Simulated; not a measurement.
# Ligand exchange: SiH(CH3)2Br + CHBr2I → SiH(CH3)2I + CHBr3

Species: SiH(CH3)2Br, singlet; CHBr2I (dibromoiodomethane) `BrC(Br)I`, singlet; SiH(CH3)2I, singlet; CHBr3 (bromoform) `BrC(Br)Br`, singlet. The partners trade Br for I: Si–Br and C–I bonds give way to Si–I and C–Br.

Shapes, held fixed at every level: PBE0-D4/def2-TZVP. Programs: an electronic-structure code. The zero-point and thermal change to 298 K, harmonic and unscaled (PBE0-D4/def2-TZVP), is +0.3 kJ/mol.

```json
{"level": "PBE-D4/def2-TZVPP", "kind": "GGA", "ΔH(298 K) (kJ/mol)": "+15.5", "less CCSD(T)/def2-TZVPP": "-3.8"}
{"level": "BHLYP-D4/def2-TZVPP", "kind": "global hybrid", "ΔH(298 K) (kJ/mol)": "+19.5", "less CCSD(T)/def2-TZVPP": "+0.2"}
{"level": "wB97X-V/def2-TZVPP", "kind": "range-separated hybrid", "ΔH(298 K) (kJ/mol)": "+17.3", "less CCSD(T)/def2-TZVPP": "-2.0"}
{"level": "B2PLYP/def2-TZVPP", "kind": "double hybrid", "ΔH(298 K) (kJ/mol)": "+19.5", "less CCSD(T)/def2-TZVPP": "+0.2"}
{"level": "MP2/def2-SVP", "kind": "perturbation theory", "ΔH(298 K) (kJ/mol)": "+17.8", "less CCSD(T)/def2-TZVPP": "-1.5"}
{"level": "MP2/def2-TZVPP", "kind": "perturbation theory", "ΔH(298 K) (kJ/mol)": "+19.3", "less CCSD(T)/def2-TZVPP": "0.0"}
{"level": "CCSD(T)/def2-TZVPP", "kind": "coupled cluster or CI", "ΔH(298 K) (kJ/mol)": "+19.3", "less CCSD(T)/def2-TZVPP": "0.0"}
```

The highest level, CCSD(T)/def2-TZVPP, gives ΔH(298 K) = +19.3 kJ/mol; the levels span +15.5 to +19.5. The column of differences is taken from that level and isn't an error. No measured value is set beside it here. For atoms past krypton def2 sets carry core potentials with scalar relativity. Relativity is left out for Br. Outer-core shells of Br, I are correlated in most correlated rows, in sets that cover them unevenly.

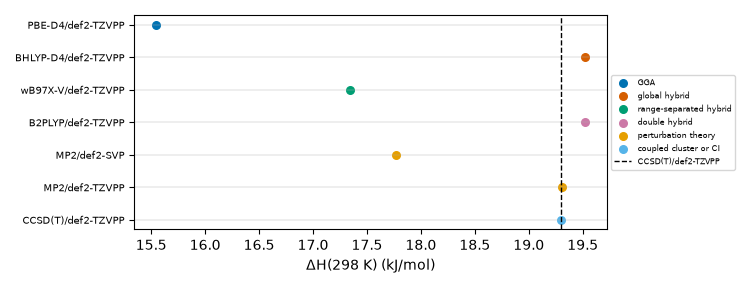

The values of the table, level by level.

Run times: 28 timed runs behind this (inputs of 5 to 11 atoms) took 1.9 s to 3.8 min of wall time each (median 6.3 s), on 4 threads of various Arm Neoverse and Intel Xeon processors. Among them: PBE-D4/def2-TZVPP single point (4 runs), 1.9 to 2.8 s each; CCSD(T)/def2-SVP single point (4 runs), 3.6 to 11 s each; wB97X-V/def2-TZVPP single point (4 runs), 6 to 9 s each; CCSD(T)/def2-TZVPP single point (4 runs), 37 s to 3.8 min each. This isn't a like-for-like benchmark. The hosts were shared with other jobs. The program was a development build.
